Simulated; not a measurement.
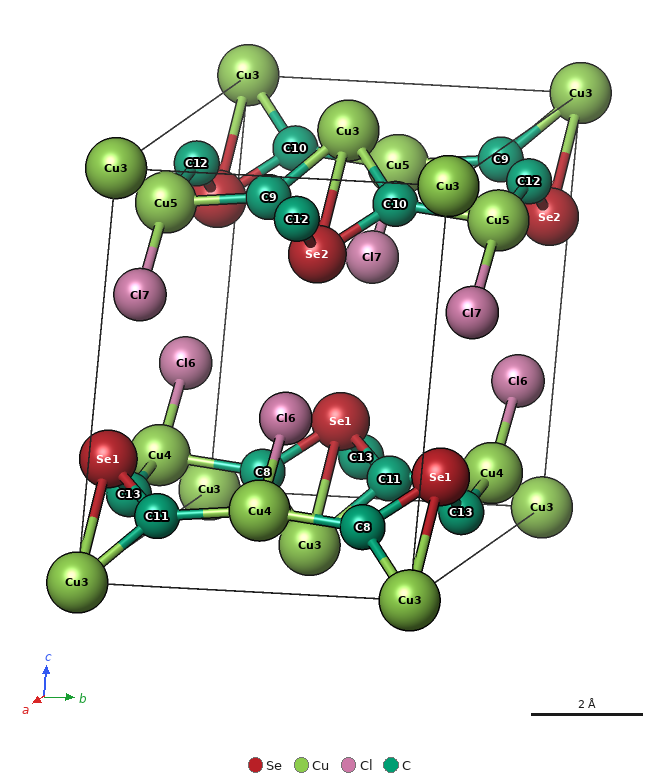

The structure (ball-and-stick view of the cell 2 times as large as that of the calculation, set on its symmetry axes, seen slightly off an axis; atoms are numbered from 1 in the order of the input). Near neighbours in the crystal (not all of them lie inside the picture): Se has 3 C at 1.66 to 1.74 Å and 1 Cu at 2.81 Å; Cu has 4 C at 1.95 Å and 2 Se at 2.81 Å; Cu has 4 C at 1.93 to 2.24 Å and 1 Cl at 2.22 Å; Cl has 1 Cu at 2.22 Å; C has 2 Cu at 1.93 to 2.24 Å and 1 Se at 1.66 to 1.74 Å.

## Run report: Cu$_{3}$C$_{6}$Se$_{2}$Cl$_{2}$, band-structure calculation

The run: band-structure calculation of Cu$_{3}$C$_{6}$Se$_{2}$Cl$_{2}$ (C2/m, 13 atoms in the cell). Method and program: DFT with r2SCAN, PAW plane waves, no spin polarisation.

The structure is a generated one, with these elements put on the sites of a known structure type; it need not be a known phase. Figures and captions count atoms from 1; the log counts them from 0 in places.

**What the program printed**
```
Engine: dft, x86_64-unknown-linux-gnu
Pseudopotentials: kind: paw
Pseudopotential: Se, paw, valence charge 16, recommended cutoff 500 eV (meta_gga), Se.paw
Pseudopotential: Cu, paw, valence charge 19, recommended cutoff 500 eV (meta_gga), Cu.paw
Pseudopotential: Cl, paw, valence charge 7, recommended cutoff 500 eV (meta_gga), Cl.paw
Pseudopotential: C, paw, valence charge 4, recommended cutoff 500 eV (meta_gga), C.paw
Functional definition: r2SCAN
  parameter k0 = 0.174
  parameter k1 = 0.065
  parameter a1 = 4.9479
  exchange = r2scan_x(k0 = k0, k1 = k1, a1 = a1)
  correlation = r2scan_c
Crystal: 13 atoms, lattice volume = 197.954 Å³
Basis set: ecut = 500 eV, 5015 PW (Γ), exchange–correlation on 160×160×240 points (64 copies of the dense FFT grid, shifted against one another)
Bands: 77, of which v1, the nominal top of the filled ones, is band 64 counted from 1 (63 counted from 0)
Symmetry: 4 space group operations
Space group: C2/m (ITA 12), of the structure as read, at distance tolerance 1.7e-3 Å
k-points: 33 of 100
Non-local potential: Se, projectors of the file, l = 0: 2, l = 1: 2, l = 2: 3, l = 3: 1
Non-local potential: Cu, projectors of the file, l = 0: 3, l = 1: 2, l = 2: 3, l = 3: 1
Non-local potential: Cl, projectors of the file, l = 0: 2, l = 1: 2, l = 2: 2
Non-local potential: C, projectors of the file, l = 0: 2, l = 1: 2, l = 2: 1
PAW form: soft (Blöchl's): semilocal exchange-correlation on the pseudo side does not see the compensation charge
PAW frozen core: Se, regenerated for the run's functional (the file was generated under x = pbe(κ = 0.804, μ = 0.2195149727645171), c = pbe(β = 0.06672455060314922))
PAW frozen core: Cu, regenerated for the run's functional (the file was generated under x = pbe(κ = 0.804, μ = 0.2195149727645171), c = pbe(β = 0.06672455060314922))
PAW frozen core: Cl, regenerated for the run's functional (the file was generated under x = pbe(κ = 0.804, μ = 0.2195149727645171), c = pbe(β = 0.06672455060314922))
PAW frozen core: C, regenerated for the run's functional (the file was generated under x = pbe(κ = 0.804, μ = 0.2195149727645171), c = pbe(β = 0.06672455060314922))
PAW one-centre angular grid: Se, 590 points (default); XC on 160 Gauss nodes
PAW one-centre angular grid: Cu, 590 points (default); XC on 160 Gauss nodes
PAW one-centre angular grid: Cl, 302 points (default); XC on 160 Gauss nodes
PAW one-centre angular grid: C, 302 points (default); XC on 239 of its mesh's 2573 points in the sphere
Initial density: read from a saved state, or passed on in memory by an earlier SCF of this step, an earlier step, the calling program or the single point that the run made first
Initial wavefunctions: pseudopotential atomic-orbital guess
Functional: x = r2scan, c = r2scan; τ floored in thin density (d = 2e-4 eV/Å³)
iter 1 solved again at ethr=3.24e-6 eV; its pass at ethr=3.10e-3 eV (dr2=4.12e-3 eV) is discarded
SCF iter   1: F=-34503.757032 eV  HF=-34503.747237 eV  |F-HF|=9.79e-3  |Δ(HF+E_count)|=         —  Δρ=1.39e-3  dr2=3.04e-3  dr2_τ=1.41e-3  ethr=3.24e-6  ⟨swp⟩=2.1  Hψ=15291  notcnv=0
preconditioner: auto → LDOS  [metal: Δε(μ)=0.021 eV  Ē_g=9.597 eV  σ=0.100 eV  W_gap=0.05  n_scr=54 (ndim 8)  ℏωp=24.0 eV  f_vac=0.084  D(μ)=5.58/eV (n_scr^D=34)  β→1.0]
SCF iter   2: F=-34503.756984 eV  HF=-34503.759247 eV  |F-HF|=2.26e-3  |Δ(HF+E_count)|=   1.20e-2  Δρ=1.22e-3  dr2=2.33e-3  dr2_τ=2.57e-5  ethr=2.39e-6  ⟨swp⟩=2.0  Hψ=4457  notcnv=0
SCF iter   3: F=-34503.758223 eV  HF=-34503.759019 eV  |F-HF|=7.95e-4  |Δ(HF+E_count)|=   2.28e-4  Δρ=7.41e-4  dr2=6.77e-4  dr2_τ=1.30e-5  ethr=1.83e-6  ⟨swp⟩=2.0  Hψ=4603  notcnv=0
SCF iter   4: F=-34503.758886 eV  HF=-34503.758928 eV  |F-HF|=4.20e-5  |Δ(HF+E_count)|=   9.10e-5  Δρ=1.32e-4  dr2=5.71e-5  dr2_τ=1.47e-6  ethr=5.33e-7  ⟨swp⟩=2.0  Hψ=4443  notcnv=0
SCF iter   5: F=-34503.758787 eV  HF=-34503.758800 eV  |F-HF|=1.33e-5  |Δ(HF+E_count)|=   1.27e-4  Δρ=8.55e-5  dr2=1.52e-5  dr2_τ=1.40e-7  ethr=4.49e-8  ⟨swp⟩=2.0  Hψ=3480  notcnv=0
SCF iter   6: F=-34503.758797 eV  HF=-34503.758799 eV  |F-HF|=2.61e-6  |Δ(HF+E_count)|=   9.10e-7  Δρ=4.42e-5  dr2=2.88e-6  dr2_τ=5.83e-8  ethr=1.20e-8  ⟨swp⟩=2.5  Hψ=3501  notcnv=0
SCF iter   7: F=-34503.758799 eV  HF=-34503.758799 eV  |F-HF|=1.11e-7  |Δ(HF+E_count)|=   1.62e-7  Δρ=1.20e-5  dr2=2.60e-7  dr2_τ=1.04e-8  ethr=2.27e-9  ⟨swp⟩=2.0  Hψ=3364  notcnv=0
SCF iter   8: F=-34503.758799 eV  HF=-34503.758799 eV  |F-HF|=3.79e-8  |Δ(HF+E_count)|=   7.08e-8  Δρ=5.83e-6  dr2=5.34e-8  dr2_τ=6.33e-10  ethr=7.87e-11  ⟨swp⟩=8.1  Hψ=15845  notcnv=0
SCF 1 converged in 8 iterations: F = -34503.758799 eV  dr2 = 5.34e-8
  greatest PAW one-centre occupation: 1.000 electrons in one spin orbital (limit 2), on the Cu atom at site 4 (counted from 0), in its partial waves of l = 0
```

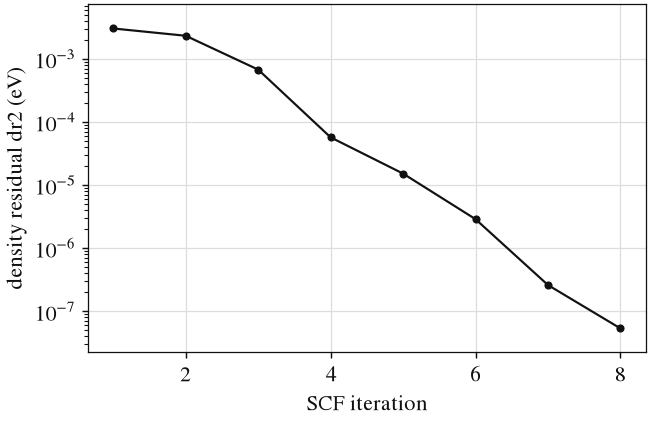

Convergence of the self-consistent field: density residual dr2 against the SCF iteration. The residual falls at every step.

```
NSCF: frozen V_eff on 71 k-points
SCF converged after 8 iterations
Free energy (F): -34503.758799 eV
Harris-Foulkes:  -34503.758799 eV  (|F-HF|=3.79e-8)
Internal energy: -34503.581352 eV  (E = F + TS)
E sigma→0 (E₀):  -34503.670076 eV
Entropy (-TS):   -0.177447 eV (-13.650 meV/atom)
Fermi energy:    6.966346 eV
--- Per-component energies (eV) ---
  E_band       = -2628.969950
  E_kinetic    = 1959.482864
  E_local      = -25434.388867  (includes V_loc(G=0)·N_el)
  E_nonlocal   = 191.580865
  E_hartree    = 11422.466718
  E_xc         = -932.235430
  E_vxc        = -1236.664754  (∫ρ·V_xc dr)
  E_paw        = -10787.719144  (= ΣΔE_a)
  E_vpaw       = -1026.507954  (= ΣTr[D̂ρ^β])
  E_aug_tail   = 0.000100  (compensation charges beyond the density's cutoff)
  E_vtau       = 72.562658  (kinetic-family band-sum trace: ∫τ·v_τ [+ j·A + Jᵃ·Aᵃ] dr)
  E_ewald      = -10917.914137
  E_core_change = -4.854320  (= ΣΔE_core)
  E_smearing   = -0.177447  (= −TS)
  E_closure    = -0.000000  (closes the sum)
  Σ components = -34503.758799   (vs F -34503.758799, Δ=0.00e0)
--- Forces (eV/Å), atoms counted from 1 ---
  atom   1  Se     0.10969191     0.00000000     7.65851934
  atom   2  Se    -0.10969191     0.00000000    -7.65851934
  atom   3  Cu     0.00000000     0.00000000     0.00000000
  atom   4  Cu     0.93653581     0.00000000    -0.78282549
  atom   5  Cu    -0.93653581     0.00000000     0.78282549
  atom   6  Cl    -0.01440218     0.00000000     0.14596771
  atom   7  Cl     0.01440218     0.00000000    -0.14596771
  atom   8  C      2.89749175    -3.40157792    -2.46894728
  atom   9  C     -2.89749175    -3.40157792     2.46894728
  atom  10  C     -2.89749175     3.40157792     2.46894728
  atom  11  C      2.89749175     3.40157792    -2.46894728
  atom  12  C      5.83921639     0.00000000     4.12983169
  atom  13  C     -5.83921639     0.00000000    -4.12983169
  max |Σ_I F_I| component: 4.44e-16 eV/Å
--- Stress (GPa, compression-positive) ---
       17.689130       0.000000       2.822877
        0.000000       5.877523       0.000000
        2.822874       0.000000       7.854831
  P = ⅓ Tr σ = 10.4738 GPa (104.738 kbar)
--- Band table (eV; the first three rows and the last of 33) ---
  k-point 0: bands = ["-110.3906", "-110.3393", "-110.3392", "-66.4471", "-66.4471", "-66.4301", "-66.2579", "-66.0584", "-66.0578", "-65.8641", "-65.8640", "-65.8192", "-43.4605", "-43.4604", "-43.4497", "-43.4497", "-43.3851", "-43.3850", "-43.3680", "-43.3680", "-43.3379", "-43.3378", "-12.3217", "-12.0828", "-8.3431", "-8.1621", "-5.7314", "-5.6478", "-4.7894", "-4.4638", "-3.0714", "-0.6605", "0.0958", "0.1100", "0.6565", "0.9774", "1.0766", "1.7721", "1.8681", "2.5870", "2.6549", "2.8548", "3.1862", "3.1891", "3.1895", "3.2147", "3.2523", "3.4047", "3.6945", "3.7141", "4.0418", "4.1785", "4.3013", "4.4438", "4.4837", "4.6417", "4.7086", "4.9229", "5.1782", "6.0966", "6.1512", "6.2898", "6.6017", "7.2396", "7.8297", "8.0565", "8.6623", "8.6645", "8.6767", "8.6977", "9.8936", "12.2261", "12.5594", "12.7569", "13.3621", "14.0932", "14.1842"]
  k-point 1: bands = ["-110.3906", "-110.3393", "-110.3392", "-66.4471", "-66.4471", "-66.4301", "-66.2579", "-66.0584", "-66.0578", "-65.8641", "-65.8640", "-65.8192", "-43.4605", "-43.4604", "-43.4497", "-43.4497", "-43.3851", "-43.3850", "-43.3680", "-43.3680", "-43.3379", "-43.3378", "-12.3019", "-12.1041", "-8.3504", "-8.1582", "-5.7278", "-5.6546", "-4.7990", "-4.4523", "-3.0129", "-0.7796", "0.0964", "0.1817", "0.6390", "0.9911", "1.1266", "1.8627", "1.8982", "2.4807", "2.5826", "2.8532", "3.1291", "3.1817", "3.1991", "3.2203", "3.3083", "3.4910", "3.6946", "3.7348", "3.8933", "4.1591", "4.2441", "4.2866", "4.4319", "4.5084", "4.7244", "5.0889", "5.3158", "6.1166", "6.1169", "6.4668", "6.5613", "7.3093", "7.8552", "8.0210", "8.5465", "8.6388", "8.6612", "8.6873", "9.9097", "12.3930", "12.9240", "13.1569", "13.2562", "13.9555", "14.4147"]
  k-point 2: bands = ["-110.3906", "-110.3393", "-110.3392", "-66.4471", "-66.4471", "-66.4301", "-66.2579", "-66.0584", "-66.0578", "-65.8641", "-65.8640", "-65.8192", "-43.4605", "-43.4604", "-43.4497", "-43.4497", "-43.3851", "-43.3850", "-43.3680", "-43.3680", "-43.3379", "-43.3378", "-12.2765", "-12.1309", "-8.3573", "-8.1546", "-5.7232", "-5.6622", "-4.8081", "-4.4413", "-2.9501", "-0.8958", "0.1289", "0.2165", "0.6231", "1.0031", "1.1744", "1.8795", "2.1239", "2.2426", "2.5778", "2.8056", "3.0840", "3.1847", "3.1962", "3.2074", "3.3384", "3.6475", "3.6948", "3.7342", "3.7563", "3.9992", "4.2429", "4.3008", "4.3539", "4.3615", "4.7989", "5.1023", "5.4666", "6.0946", "6.1956", "6.5005", "6.5938", "7.3986", "7.8885", "7.9638", "8.4866", "8.5648", "8.6199", "8.6907", "9.9259", "12.6029", "13.0690", "13.5422", "13.7560", "13.9665", "14.3081"]
  k-point 32: bands = ["-110.3906", "-110.3393", "-110.3392", "-66.4471", "-66.4471", "-66.4301", "-66.2579", "-66.0584", "-66.0578", "-65.8641", "-65.8640", "-65.8192", "-43.4605", "-43.4604", "-43.4497", "-43.4497", "-43.3851", "-43.3850", "-43.3680", "-43.3680", "-43.3379", "-43.3378", "-12.1702", "-12.1108", "-8.3102", "-8.2842", "-6.4384", "-5.7280", "-4.9063", "-4.6671", "-1.4013", "-1.1243", "-0.1882", "0.6537", "1.0684", "1.1138", "1.7424", "1.8430", "1.9776", "2.4918", "2.6216", "2.9860", "3.0449", "3.1191", "3.1954", "3.2889", "3.4082", "3.4497", "3.4595", "3.8048", "3.8130", "3.9541", "3.9680", "4.3361", "4.5459", "4.7273", "4.7859", "5.3614", "5.4783", "5.8218", "5.8942", "6.1644", "6.4098", "6.9058", "6.9973", "7.6534", "7.8996", "8.0624", "8.0980", "8.4376", "9.6991", "13.0087", "13.3811", "13.6154", "13.8296", "14.6753", "15.1525"]
--- Löwdin populations: 13 sites ---
  site symbol       q [e]
     0     Se     14.7250
     1     Se     14.7250
     2     Cu     17.9466
     3     Cu     17.9227
     4     Cu     17.9227
     5     Cl      7.4741
     6     Cl      7.4741
     7      C      4.7006
     8      C      4.7006
     9      C      4.7006
    10      C      4.7006
    11      C      4.5869
    12      C      4.5869
  spilling = 0.006563 (of n_electrons = 127.000000)
```

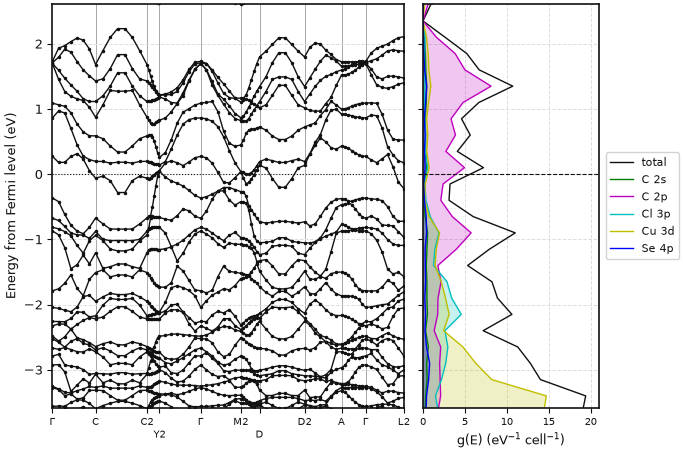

Band structure along Γ–C–C2–Y2–Γ–M2–D–D2–A–Γ–L2 and density of states (projected on Löwdin-orthogonalised atomic shells), with energies from the Fermi level. Bands cross the Fermi level: a metal at this level of theory.

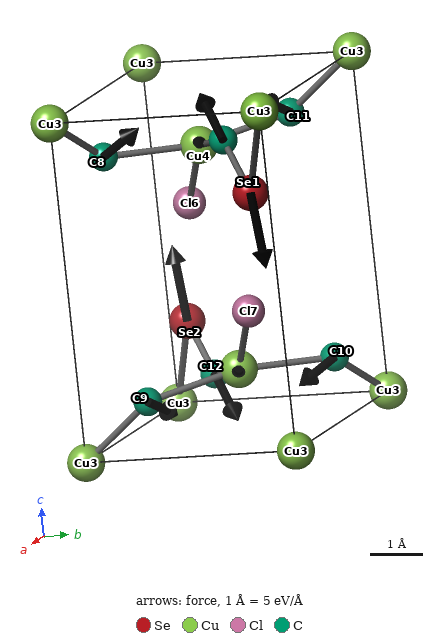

Forces on the atoms as black arrows (ball-and-stick view of the cell of the calculation, seen slightly off an axis; atoms are numbered from 1 in the order of the input); the smallest are left out. The largest act on Se1, Se2 (7.66 eV/Å); C12, C13 (7.15 eV/Å); C8, C9, C10, C11 (5.11 eV/Å). The geometry is not a stationary point of this energy.

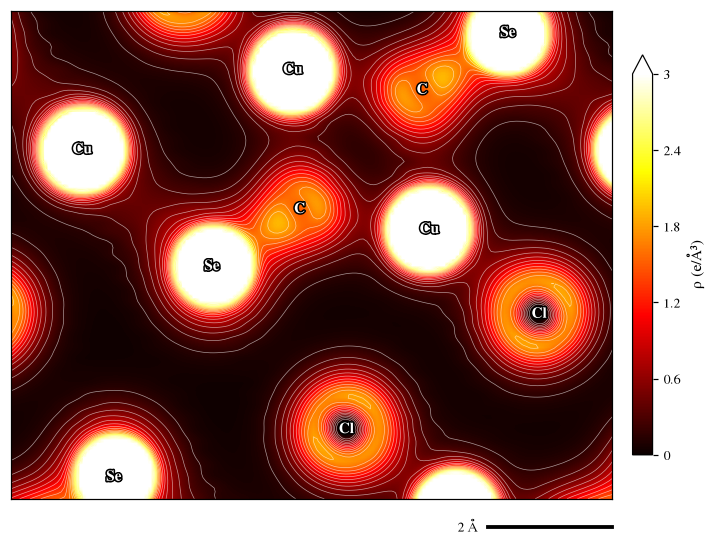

Valence pseudo-density on the (010) plane of the conventional cell. The plane passes through Se, Cu, Cl and C nuclei. C–Se (1.66 Å): ρ is about 1.6 e/Å³ halfway. Cu–Cl (2.22 Å): ρ at the midpoint is about 0.59 e/Å³. Cu–Se (2.81 Å): ρ is about 0.42 e/Å³ halfway. Cu–C (2.10 Å): ρ is about 0.55 e/Å³ halfway. Cu–C (2.24 Å): ρ at the midpoint is about 0.42 e/Å³. Away from the nuclei the density in this plane falls to 0.03 e/Å³ at its lowest. In a PAW calculation such maps are meaningful between the atoms, not at the nuclei.

This output came from the following input.

**Input file**
```yaml
crystal:
  lattice:
    - [4.469955, 3.1105, 0.0]
    - [4.469955, -3.1105, 0.0]
    - [2.624541, 0.0, -7.118714]
  atoms:
    - { symbol: Se, position: [0.84244, 0.84244, 0.73715] }
    - { symbol: Se, position: [0.15756, 0.15756, 0.26285] }
    - { symbol: Cu, position: [0.0, 0.0, 0.0] }
    - { symbol: Cu, position: [0.43034, 0.43034, 0.82039] }
    - { symbol: Cu, position: [0.56966, 0.56966, 0.17961] }
    - { symbol: Cl, position: [0.28908, 0.28908, 0.62983] }
    - { symbol: Cl, position: [0.71092, 0.71092, 0.37017] }
    - { symbol: C, position: [0.72895, 0.11095, 0.8494] }
    - { symbol: C, position: [0.88905, 0.27105, 0.1506] }
    - { symbol: C, position: [0.27105, 0.88905, 0.1506] }
    - { symbol: C, position: [0.11095, 0.72895, 0.8494] }
    - { symbol: C, position: [0.3508, 0.3508, 0.1343] }
    - { symbol: C, position: [0.6492, 0.6492, 0.8657] }
  symmetry: { tolerance: 0.0003 }
kpoints:
  mp_grid: { grid: [5, 5, 4], shift: [0, 0, 0] }
  band_path:
    path:
      - [0.0, 0.0, 0.0]
      - [0.38751317, -0.38751317, 0.0]
      - [-0.38751317, -0.61248683, 0.0]
      - [-0.5, -0.5, 0.0]
      - [0.0, 0.0, 0.0]
      - [-0.5, -0.5, -0.5]
      - [-0.33146292, -0.66853708, -0.5]
      - [0.33146292, -0.33146292, -0.5]
      - [0.0, 0.0, -0.5]
      - [0.0, 0.0, 0.0]
      - [0.0, -0.5, -0.5]
    npoints: 7
magnetization:
  spin_polarized: false
scf:
  occupations: { method: fermi_dirac }
  lower_state_search: "off"
  max_iter: 200
hamiltonian:
  pseudopotentials: { kind: paw }
  xc: r2scan
basis:
  ecutwfc: 500
  fft_grid_basis: typed
output:
  forces: true
  stress: true
  eigenvalues: true
  populations: true
  elf: true
  write_potential: true
  volumetric_format: npy
  dos:
    e_range: [-12, 8]
    de: 0.05
    projected: { site_lists: { C: [C], Cl: [Cl], Cu: [Cu], Se: [Se] } }
  write_density: true
checkpoint:
  read: saved_state
```

Command:
```bash
dft run input.yaml --threads 1 --pin off --max-ram 2560MiB --backend cpu --events-out ev --progress --plain --runs-dir out
```

**Summary**

```tsv
quantity	value
outcome	converged
space group (tolerance 0.01 Å)	C2/m (12)
electrons treated	127
free energy	−34503.7588 eV
Fermi energy	6.966 eV
pressure	10.47 GPa
electronic character	metal
largest force (length of the vector)	7.659 eV/Å
hardware	1 thread of Intel Xeon (Sapphire Rapids), 10 GiB of memory available, shared host
wall time	84 s
peak memory	1.4 GiB
```

**Notes**

The run has no spin polarisation, so a magnetic state may lie lower.
